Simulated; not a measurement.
## ZrPbO3 (model cell, started as cubic perovskite with Zr in the octahedra): following an unstable mode

Wanted: the energy along a soft mode of ZrPbO3 (model cell, started as cubic perovskite with Zr in the octahedra) and the structure at the end.

Main program and level: unnamed code; DFT LDA, scalar-relativistic, plane waves, PAW; PAW set soft_1.

### Step 1. Set-up

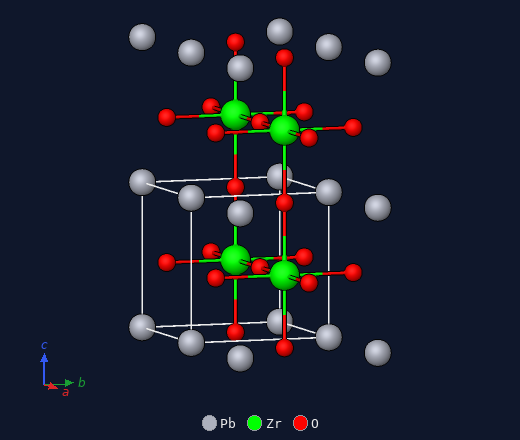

Start, viewed slightly off an axis; lead light grey, zirconium green, oxygen red. 2×1×2 cells are drawn. Some periodic images of atoms are drawn too.

Coordinates:

```cif
data_structure
_symmetry_space_group_name_H-M 'P 1'
_symmetry_Int_Tables_number 1
_cell_length_a 4.1084
_cell_length_b 4.1084
_cell_length_c 4.1084
_cell_angle_alpha 90.000
_cell_angle_beta 90.000
_cell_angle_gamma 90.000
_cell_volume 69.35
loop_
_atom_site_label
_atom_site_type_symbol
_atom_site_fract_x
_atom_site_fract_y
_atom_site_fract_z
_atom_site_occupancy
Pb1 Pb 0.00000 0.00000 0.00000 1
Zr2 Zr 0.50000 0.50000 0.50000 1
O3 O 0.50000 0.50000 0.00000 1
O4 O 0.50000 0.00000 0.50000 1
O5 O 0.00000 0.50000 0.50000 1
```

### Step 2. Phonons on a q mesh

The cell comes from relaxations at this level that are not shown. Stability and thermal properties need the whole zone. Linear response on a 4×4×4 q mesh gives force constants as far as a supercell of that size would, and the tensors from the zone-centre run are typed in so that the long-range dipole term is interpolated apart.

The input, input.yaml:

```yaml
crystal:
  lattice:
    - [4.108431557, 0.0, 0.0]
    - [0.0, 4.108431557, 0.0]
    - [0.0, 0.0, 4.108431557]
  atoms:
    - { symbol: Pb, position: [0.0, 0.0, 0.0] }
    - { symbol: Zr, position: [0.5, 0.5, 0.5] }
    - { symbol: O, position: [0.5, 0.5, 0.0] }
    - { symbol: O, position: [0.5, 0.0, 0.5] }
    - { symbol: O, position: [0.0, 0.5, 0.5] }
kpoints:
  mp_grid: { grid: [12, 12, 12] }
hamiltonian:
  xc: lda
  pseudopotentials: { kind: paw, paw: { folder: soft_1 }, xc_functional: pbe }
scf:
  occupations: { method: fixed }
output:
  eigenvalues: true
phonons:
  method: dfpt
  qmesh: [4, 4, 4]
  temperatures: { t_max: 1000, t_step: 50 }
  qpath:
    path:
      - [[0.0, 0.0, 0.0], [0.0, 0.5, 0.0], [0.5, 0.5, 0.0], [0.0, 0.0, 0.0], [0.5, 0.5, 0.5], [0.0, 0.5, 0.0]]
      - [[0.5, 0.5, 0.5], [0.5, 0.5, 0.0]]
    npoints: 10
  non_analytic_term:
    high_frequency_dielectric_tensor: [[6.9289, 0.0, 0.0], [0.0, 6.9289, 0.0], [0.0, 0.0, 6.9289]]
    born_effective_charges:
      - { species: Pb, tensor: [[3.9224, 0.0, 0.0], [0.0, 3.9224, 0.0], [0.0, 0.0, 3.9224]] }
      - { species: Zr, tensor: [[5.9156, 0.0, 0.0], [0.0, 5.9156, 0.0], [0.0, 0.0, 5.9156]] }
      - { species: O, tensor: [[-2.4858, 0.0, 0.0], [0.0, -2.4858, 0.0], [0.0, 0.0, -4.8664]] }
      - { species: O, tensor: [[-2.4858, 0.0, 0.0], [0.0, -4.8664, 0.0], [0.0, 0.0, -2.4858]] }
      - { species: O, tensor: [[-4.8664, 0.0, 0.0], [0.0, -2.4858, 0.0], [0.0, 0.0, -2.4858]] }
    source: "zone-centre run at this cell"
```

Launch:

```console
$ dft run input.yaml --threads 4 --pin off --max-ram 16384MiB --backend cpu --events-out ev --progress --plain --runs-dir out
```

Numbers of over 12 decimals in the logs are rounded to 6 here.

The log of the run:

```text
Engine: dft, aarch64-unknown-linux-gnu
Pseudopotentials: kind: paw
Pseudopotential: Pb, paw, valence charge 14, recommended cutoff 420 eV (normal), soft_1/Pb.paw
Pseudopotential: Zr, paw, valence charge 12, recommended cutoff 420 eV (normal), soft_1/Zr.paw
Pseudopotential: O, paw, valence charge 6, recommended cutoff 420 eV (normal), soft_1/O.paw
Functional definition: SPW92
  exchange = slater_x
  correlation = pw_c
Crystal: 5 atoms, lattice volume = 69.347 Å³
Basis set: ecut = 420 eV, 1357 PW (Γ), exchange–correlation on 60×60×60 points (8 copies of the dense FFT grid, shifted against one another)
Bands: 27, of which v1, the nominal top of the filled ones, is band 22 counted from 1 (21 counted from 0)
Symmetry: 48 space group operations
k-points: 84 of 1728
Non-local potential: Pb, projectors of the file, l = 0: 2, l = 1: 2, l = 2: 2, l = 3: 1
Non-local potential: Zr, projectors of the file, l = 0: 3, l = 1: 2, l = 2: 2, l = 3: 1
Non-local potential: O, projectors of the file, l = 0: 2, l = 1: 2, l = 2: 1
PAW form: soft (Blöchl's): semilocal exchange-correlation on the pseudo side does not see the compensation charge
PAW frozen core: Pb, regenerated for the run's functional, and the local potential with it (the file was generated under x = pbe(κ = 0.804, μ = 0.219515), c = pbe(β = 0.066725))
PAW frozen core: Zr, regenerated for the run's functional, and the local potential with it (the file was generated under x = pbe(κ = 0.804, μ = 0.219515), c = pbe(β = 0.066725))
PAW frozen core: O, regenerated for the run's functional, and the local potential with it (the file was generated under x = pbe(κ = 0.804, μ = 0.219515), c = pbe(β = 0.066725))
PAW one-centre angular grid: Pb, 590 points (default); XC on 64 Gauss nodes
PAW one-centre angular grid: Zr, 590 points (default); XC on 64 Gauss nodes
PAW one-centre angular grid: O, 110 points (default); XC on 64 Gauss nodes
Initial density: superposition of atomic densities (chi_scale 0.1, normalization cell, long waves kept (reshape's long-wave potential 0.00 eV rms))
Initial wavefunctions: pseudopotential atomic-orbital guess
Functional: x = slater, c = lda
SCF iter   1: F=—  HF=-17353.761290 eV  |F-HF|=—  |Δ(HF+E_count)|=         —  Δρ=5.74e-2  dr2=4.06e0  ethr=3.10e-3  ⟨swp⟩=4.5  Hψ=8355  notcnv=0  defer=205
preconditioner: auto → Resta (q_TF=auto, 2.529 Å⁻¹)  ε∞=4.4  [insulator: Δε(μ)=2.468 eV  Ē_g=15.656 eV  n_scr=18 (ndim 8)  ℏωp=28.9 eV  f_vac=0.000  ε∞_Penn≈4.4]
SCF iter   2: F=—  HF=-17352.718992 eV  |F-HF|=—  |Δ(HF+E_count)|=    1.04e0  Δρ=3.27e-2  dr2=1.18e0  ethr=3.10e-3  ⟨swp⟩=3.2  Hψ=4682  notcnv=0  defer=163
SCF iter   3: F=—  HF=-17352.307646 eV  |F-HF|=—  |Δ(HF+E_count)|=   4.11e-1  Δρ=1.63e-2  dr2=2.03e-1  ethr=2.69e-3  ⟨swp⟩=2.9  Hψ=4128  notcnv=0  defer=196
SCF iter   4: F=—  HF=-17352.259142 eV  |F-HF|=—  |Δ(HF+E_count)|=   4.85e-2  Δρ=4.53e-3  dr2=8.39e-3  ethr=4.62e-4  ⟨swp⟩=2.7  Hψ=3663  notcnv=0  defer=240
SCF iter   5: F=—  HF=-17352.257696 eV  |F-HF|=—  |Δ(HF+E_count)|=   1.45e-3  Δρ=6.90e-4  dr2=4.45e-4  ethr=1.91e-5  ⟨swp⟩=2.1  Hψ=3627  notcnv=0  defer=242
SCF iter   6: F=—  HF=-17352.257645 eV  |F-HF|=—  |Δ(HF+E_count)|=   5.07e-5  Δρ=2.00e-4  dr2=2.91e-5  ethr=1.01e-6  ⟨swp⟩=2.5  Hψ=3489  notcnv=0  defer=239
SCF iter   7: F=—  HF=-17352.257642 eV  |F-HF|=—  |Δ(HF+E_count)|=   3.24e-6  Δρ=4.08e-5  dr2=1.38e-6  ethr=6.61e-8  ⟨swp⟩=2.1  Hψ=3106  notcnv=0  defer=192
SCF iter   8: F=—  HF=-17352.257641 eV  |F-HF|=—  |Δ(HF+E_count)|=   1.31e-6  Δρ=4.37e-6  dr2=1.37e-8  ethr=3.13e-9  ⟨swp⟩=2.0  Hψ=3230  notcnv=0  defer=99
SCF iter   9: F=—  HF=-17352.257641 eV  |F-HF|=—  |Δ(HF+E_count)|=   1.43e-9  Δρ=9.10e-7  dr2=5.37e-10  ethr=3.12e-11  ⟨swp⟩=2.0  Hψ=3606  notcnv=0  defer=99
SCF iter  10: F=—  HF=-17352.257641 eV  |F-HF|=—  |Δ(HF+E_count)|=  1.09e-10  Δρ=1.25e-7  dr2=1.09e-11  ethr=1.22e-12  ⟨swp⟩=1.5  Hψ=2591  notcnv=0  defer=99
SCF iter  11: F=-17352.257641 eV  HF=-17352.257641 eV  |F-HF|=0.00e0  |Δ(HF+E_count)|=  3.64e-12  Δρ=2.11e-8  dr2=2.06e-13  ethr=1.00e-12  ⟨swp⟩=11.6  Hψ=12885  notcnv=0
SCF 1 converged in 11 iterations: F = -17352.257641 eV  dr2 = 2.06e-13
  greatest PAW one-centre occupation: 0.995 electrons in one spin orbital (limit 2), on the Zr atom at site 1 (counted from 0), in its partial waves of l = 0
NSCF: frozen V_eff on 84 k-points
NSCF: frozen V_eff on 343 k-points
DFPT response loops at q = (0, 0, 0) (fractional): preconditioner auto → none (the input reference at scf.mixing.eps_inf says where Resta's filter doesn't serve); β = 0.50; Broyden in place of MSR1
NSCF: frozen V_eff on 1176 k-points
DFPT response loops at q = (0, 0, 0.25) (fractional): preconditioner auto → Resta (q_TF=auto, 2.529 Å⁻¹)  ε∞=5.0 (no band partly filled); β = 1.00, the filter's whole step (`scf.mixing.beta` (0.50) is not read by the response loops at its default; to damp them type it under 1.00, their step now; it binds the ground state too); Broyden in place of MSR1
NSCF: frozen V_eff on 686 k-points
DFPT response loops at q = (0, 0, -0.5) (fractional): mixed as the last ones told, above
NSCF: frozen V_eff on 2016 k-points
DFPT response loops at q = (0, 0.25, 0.25) (fractional): mixed as the last ones told, above
NSCF: frozen V_eff on 1176 k-points
DFPT response loops at q = (0, 0.25, -0.5) (fractional): mixed as the last ones told, above
NSCF: frozen V_eff on 686 k-points
DFPT response loops at q = (0, -0.5, -0.5) (fractional): mixed as the last ones told, above
NSCF: frozen V_eff on 3456 k-points
DFPT response loops at q = (0.25, 0.25, 0.25) (fractional): mixed as the last ones told, above
NSCF: frozen V_eff on 2016 k-points
DFPT response loops at q = (0.25, 0.25, -0.5) (fractional): mixed as the last ones told, above
NSCF: frozen V_eff on 1176 k-points
DFPT response loops at q = (0.25, -0.5, -0.5) (fractional): mixed as the last ones told, above
NSCF: frozen V_eff on 686 k-points
DFPT response loops at q = (-0.5, -0.5, -0.5) (fractional): mixed as the last ones told, above
SCF converged after 11 iterations
Free energy (F): -17352.257641 eV
Harris-Foulkes:  -17352.257641 eV  (|F-HF|=0.00e0)
Internal energy: -17352.257641 eV  (E = F + TS)
E sigma→0 (E₀):  -17352.257641 eV
Fermi energy:    9.786113 eV
--- Per-component energies (eV) ---
  E_band       = -110.516276
  E_kinetic    = 1113.215504
  E_local      = -2391.420308  (includes V_loc(G=0)·N_el)
  E_nonlocal   = 548.242943
  E_hartree    = 855.115358
  E_xc         = -572.310982
  E_vxc        = -596.719399  (∫ρ·V_xc dr)
  E_paw        = -13398.300134  (= ΣΔE_a)
  E_vpaw       = -494.068081  (= ΣTr[D̂ρ^β])
  E_aug_tail   = 0.002343  (compensation charges beyond the density's cutoff)
  E_ewald      = -3507.385905
  E_core_change = 0.583541  (= ΣΔE_core)
  E_smearing   = -0.000000  (= −TS)
  E_closure    = 0.000000  (closes the sum)
  Σ components = -17352.257641   (vs F -17352.257641, Δ=0.00e0)
--- Band table (eV; the first three rows and the last of 84) ---
  k-point 0: bands = [... 18 lower, 8.6921, 9.4279, 9.4279, 9.4279, 13.5092, 13.5092, 13.5092, 16.3548, ... 1 higher]
  k-point 1: bands = [... 18 lower, 8.6745, 9.2114, 9.4125, 9.4125, 13.5120, 13.6604, 13.6604, 15.9185, ... 1 higher]
  k-point 2: bands = [... 18 lower, 8.6271, 8.7801, 9.3865, 9.3865, 13.5198, 14.0505, 14.0505, 15.0317, ... 1 higher]
  k-point 83: bands = [... 18 lower, 6.2055, 9.7360, 9.7360, 9.7360, 15.5405, 15.5405, 15.5405, 17.2421, ... 1 higher]
--- Phonons (Γ-DFPT): 4 representative perturbations + reference (Σ response iterations 13) ---
  ASR residual: 9.928e-6 → 0.000e0 eV/Å²; symmetrization residual: 2.023e-6 eV/Å²
  ASR residual per site (eV/Å²): 3.27e-6 5.32e-6 9.93e-6 9.93e-6 9.93e-6
  Γ frequencies (cm⁻¹): -143.31 -143.31 -143.31 0.00 0.00 0.00 27.72 27.72 27.72 152.58 152.58 152.58 575.33 575.33 575.33
--- Phonons (arbitrary-q DFPT): 10 irreducible q on the 4×4×4 mesh ---
  q = [0.0000, 0.0000, 0.0000] (star 1, of the zone-centre solve; hermiticity 2.35e-7, symmetrization 6.06e-13): -143.31 -143.31 -143.31 -0.00 0.00 0.00 27.72 27.72 27.72 152.58 152.58 152.58 575.33 575.33 575.33
  q = [0.0000, 0.0000, 0.2500] (star 6, 9 solved perturbations in 4536 linear systems a pass and spin channel, the states on 588 of 1728 k-point pairs; hermiticity 1.95e-7, symmetrization 1.62e-13): -104.58 -104.58 28.37 28.37 74.76 87.41 118.29 118.29 157.30 157.30 169.66 348.49 573.40 573.40 747.36
  q = [0.0000, 0.0000, -0.5000] (star 3, 9 solved perturbations in 2646 linear systems a pass and spin channel, the states on 343 of 1728 k-point pairs; hermiticity 1.53e-7, symmetrization 1.46e-13): -58.62 -58.62 35.05 35.05 92.44 114.73 134.49 134.49 190.15 190.15 211.45 381.54 571.01 571.01 773.02
  q = [0.0000, 0.2500, 0.2500] (star 12, 9 solved perturbations in 7686 linear systems a pass and spin channel, the states on 1008 of 1728 k-point pairs; hermiticity 2.09e-7, symmetrization 2.31e-13): -133.35 -79.89 -68.11 18.02 93.59 105.66 145.86 151.67 162.51 217.83 244.61 348.06 571.08 609.63 777.92
  q = [0.0000, 0.2500, -0.5000] (star 12, 15 solved perturbations on 588 of 1728 k-point pairs; hermiticity 1.90e-7, symmetrization 8.51e-15): -134.04 -70.39 -68.25 -41.54 108.87 123.49 155.32 163.90 199.55 245.25 282.56 367.59 568.42 615.44 801.40
  q = [0.0000, -0.5000, -0.5000] (star 3, 9 solved perturbations in 2646 linear systems a pass and spin channel, the states on 343 of 1728 k-point pairs; hermiticity 1.76e-7, symmetrization 7.15e-14): -187.26 -99.48 -99.48 -17.90 116.79 139.01 139.01 207.95 207.95 314.08 314.08 353.40 565.54 629.82 827.51
  q = [0.2500, 0.2500, 0.2500] (star 8, 4 solved perturbations in 4536 linear systems a pass and spin channel, the states on 1728 of 1728 k-point pairs; hermiticity 1.46e-7, symmetrization 2.56e-13): -121.71 -115.78 -115.78 -11.88 -11.88 27.14 215.41 215.41 217.06 247.93 247.93 338.99 605.51 605.51 803.85
  q = [0.2500, 0.2500, -0.5000] (star 12, 9 solved perturbations in 7686 linear systems a pass and spin channel, the states on 1008 of 1728 k-point pairs; hermiticity 2.00e-7, symmetrization 1.27e-13): -143.18 -119.58 -93.44 -55.81 -51.80 40.70 214.85 228.20 258.41 264.61 282.14 350.09 601.43 615.99 823.73
  q = [0.2500, -0.5000, -0.5000] (star 6, 9 solved perturbations in 4536 linear systems a pass and spin channel, the states on 588 of 1728 k-point pairs; hermiticity 1.38e-7, symmetrization 2.99e-13): -190.06 -135.10 -135.10 -40.69 -40.69 -33.80 227.16 263.89 263.89 310.58 310.58 327.97 603.12 624.74 843.51
  q = [-0.5000, -0.5000, -0.5000] (star 1, 4 solved perturbations in 931 linear systems a pass and spin channel, the states on 343 of 1728 k-point pairs; hermiticity 2.07e-8, symmetrization 2.65e-13): -192.97 -192.97 -192.97 -55.14 -55.14 -55.14 296.16 296.16 296.16 302.67 302.67 302.67 619.61 619.61 857.66
  sum rule: each row above includes the acoustic sum rule's correction from the zone centre's row sums; it moved no ω² by more than (0.41 cm⁻¹)²
  mesh force constants: q→R imaginary residual 1.43e-18; ASR residual 9.928e-6 → 0.000e0 eV/Å²; symmetrization residual 2.487e-14 eV/Å²
  interpolated dispersion: 63 rows × 15 modes
  density of states and harmonic sums: on the 16×16×16 q-mesh, interpolated from the force constants of a 4×4×4 supercell (with the dipole–dipole term of supplied tensors)
  largest difference from the sums on the solved wave vectors: F 4.42e-2 eV, S 6.28e-5 and C_V 1.88e-5 eV/K
  zero-point energy: 0.220577 eV/cell   skipped modes (ω ≤ 0): 642, of them read as no rigid motion or as one in doubt: 639 (3.878e0 modes/cell left out, lowest -192.97 cm⁻¹)   left out of the sums: 2.59e-1 of the cell's modes: C_V's classical limit lies that fraction below 3 k_B per atom; for a crystal, a wire or a layer, F and S can be off by more, and a phonons.interpolated_qmesh denser along its periods is the remedy for the sampling
```

Run time: 40 min. Hardware: 4 threads of Arm Neoverse V1, shared host; peak memory 6.9 GiB.

Numbers from this step:

```
gap on the k-mesh                                       : 2.365 eV
volume per atom                                         : 13.87 Å³
sum-rule residual before enforcement                    : 9.93e-6 eV/Å²
lowest frequency on the path                            : -193.0 cm⁻¹
point group                                             : m-3m
highest frequency on the path or at a solved wavevector : 857.7 cm⁻¹
highest optical mode at the zone centre (no LO-TO term) : 575.3 cm⁻¹
lowest optical zone-centre mode                         : -143.3 cm⁻¹
lowest mode on the q mesh (acoustic modes at Γ apart)   : -193.0 cm⁻¹
```

Frequencies (cm⁻¹) solved at each irreducible wavevector; negative means imaginary. Frequencies by wavevector, by row:

```csv
q in reciprocal lattice units,star,mode 1,mode 2,mode 3,mode 4,mode 13,mode 14,mode 15
0 0 0,1,-143.3,-143.3,-143.3,0,575.3,575.3,575.3
0 0 0.25,6,-104.6,-104.6,28.4,28.4,573.4,573.4,747.4
0 0 -0.5,3,-58.6,-58.6,35,35,571,571,773
0 0.25 0.25,12,-133.3,-79.9,-68.1,18,571.1,609.6,777.9
0 0.25 -0.5,12,-134,-70.4,-68.2,-41.5,568.4,615.4,801.4
0 -0.5 -0.5,3,-187.3,-99.5,-99.5,-17.9,565.5,629.8,827.5
0.25 0.25 0.25,8,-121.7,-115.8,-115.8,-11.9,605.5,605.5,803.9
0.25 0.25 -0.5,12,-143.2,-119.6,-93.4,-55.8,601.4,616,823.7
0.25 -0.5 -0.5,6,-190.1,-135.1,-135.1,-40.7,603.1,624.7,843.5
-0.5 -0.5 -0.5,1,-193,-193,-193,-55.1,619.6,619.6,857.7
```

Interpolated from a 4×4×4 q mesh, with the LO-TO term (at Γ the limit along the path; where Γ stands inside the path, tables give the limit on arrival). Phonon branches along the path, in cm⁻¹:

```csv
point,branch 1,branch 2,branch 3,branch 4,branch 12,branch 13,branch 14,branch 15
Γ,-143,-143,0,0,320,575,575,708
X,-59,-59,35,35,382,571,571,773
M,-187,-100,-100,-18,353,566,630,828
Γ,-143,-143,0,0,320,575,575,708
R,-193,-193,-193,-55,303,620,620,858
X,-59,-59,35,35,382,571,571,773
jump to R,-193,-193,-193,-55,303,620,620,858
M,-187,-100,-100,-18,353,566,630,828
```

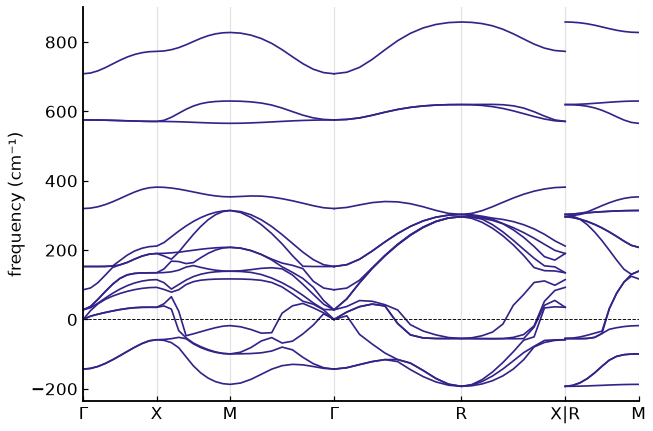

Phonon branches along the path.

Symmetry leaves 10 wavevectors to solve. The lowest mode among them, the acoustic zeros apart, lies at q = (-0.5, -0.5, -0.5) and is imaginary, 193.0i cm⁻¹, so the energy falls along it.

### Step 3. The mode frozen in, largest atomic shift 0 Å

The mode followed lies at q = (-0.5, -0.5, -0.5) with frequency 193.0i cm⁻¹ and is 3-fold degenerate, the softest among the wavevectors solved. At small amplitude the distorted cell has space group no. 140 by a symmetry search on the positions. The undistorted cell that holds it gives the zero of energy on the same k mesh.

System of this step: ZrPbO3 (model cell, started as cubic perovskite with Zr in the octahedra). It takes space group Pm-3m (No. 221, cubic). Conventional cell: a = 4.108 Å, b = 4.108 Å, c = 4.108 Å, α = 90.00°, β = 90.00°, γ = 90.00°. Nearest to Pb lie 12 O at 2.91 Å. Nearest to Zr lie 6 O at 2.05 Å. Nearest to O lie 2 Zr at 2.05 Å. Farther neighbours and most contacts between anions are not listed.

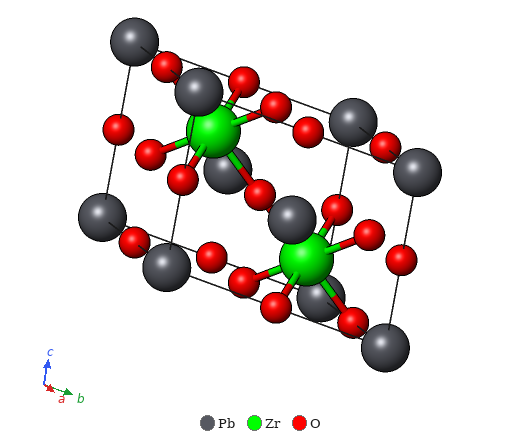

The cell of this step (lead dark grey, zirconium green, oxygen red). Some periodic images of atoms are drawn too.

The input, input.yaml:

```yaml
crystal:
  lattice:
    - [4.108431557, 4.108431557, 0.0]
    - [4.108431557, 0.0, 4.108431557]
    - [4.108431557, 0.0, -4.108431557]
  atoms:
    - { symbol: Pb, position: [0.0, 0.0, 0.0] }
    - { symbol: Pb, position: [0.0, 0.5, 0.5] }
    - { symbol: Zr, position: [0.5, 0.25, 0.75] }
    - { symbol: Zr, position: [0.5, 0.75, 0.25] }
    - { symbol: O, position: [0.5, 0.0, 0.0] }
    - { symbol: O, position: [0.5, 0.5, 0.5] }
    - { symbol: O, position: [0.0, 0.5, 0.0] }
    - { symbol: O, position: [0.0, 0.0, 0.5] }
    - { symbol: O, position: [0.5, 0.0, 0.5] }
    - { symbol: O, position: [0.5, 0.5, 0.0] }
kpoints:
  mp_grid: { grid: [8, 8, 8] }
hamiltonian:
  xc: lda
  pseudopotentials: { kind: paw, paw: { folder: soft_1 }, xc_functional: pbe }
scf:
  occupations: { method: gaussian, width: 0.02 }
output:
  forces: true
  stress: true
  eigenvalues: true
```

The log of the run:

```text
[...]
Crystal: 10 atoms, lattice volume = 138.694 Å³
Basis set: ecut = 420 eV, 2733 PW (Γ)
Bands: 54, of which v1, the nominal top of the filled ones, is band 44 counted from 1 (43 counted from 0)
Symmetry: 96 space group operations
[...]
k-points: 29 of 512
[...]
k-point 0: bands = [... 40 lower, 9.4278, 9.7359, 9.7359, 9.7359, 13.5091, 13.5091, 13.5091, 15.5405, ... 4 higher]
  k-point 1: bands = [... 40 lower, 9.3220, 9.6740, 9.6740, 9.6915, 13.6524, 13.6921, 13.6921, 15.0774, ... 4 higher]
  k-point 2: bands = [... 40 lower, 9.0587, 9.4956, 9.4956, 9.5671, 13.8944, 14.0993, 14.1662, 14.1662, ... 4 higher]
  k-point 28: bands = [... 40 lower, 9.1728, 9.1728, 9.3538, 9.3538, 13.2826, 13.2826, 14.6046, 14.6046, ... 4 higher]
[key lines of the parts left out:]
SCF converged after 7 iterations
Free energy (F): -34704.515210 eV
Fermi energy:    10.968769 eV
P = ⅓ Tr σ = -0.0028 GPa (-0.028 kbar)
```

Wall time 3.5 s (4 threads); peak memory 0.55 GiB.

This step gave:

```yaml
pressure: -0.002793 GPa
energy_from_the_undistorted_cell: 0 meV/atom
```

At this level the gap is 2.37 eV on the k-mesh of the self-consistent run, which can miss the band edges.

(Part 1 of 3 ends here.)

[Logs are printed without paths, hosts, clocks, repeated set-up lines and the standing remarks that a program may print on its own settings, such as how far it seeks lower states.]

[Hosts, paths, dates, database ids (printed as entryN), source tags and the programs' standing remarks are cut or masked in the printed files.]
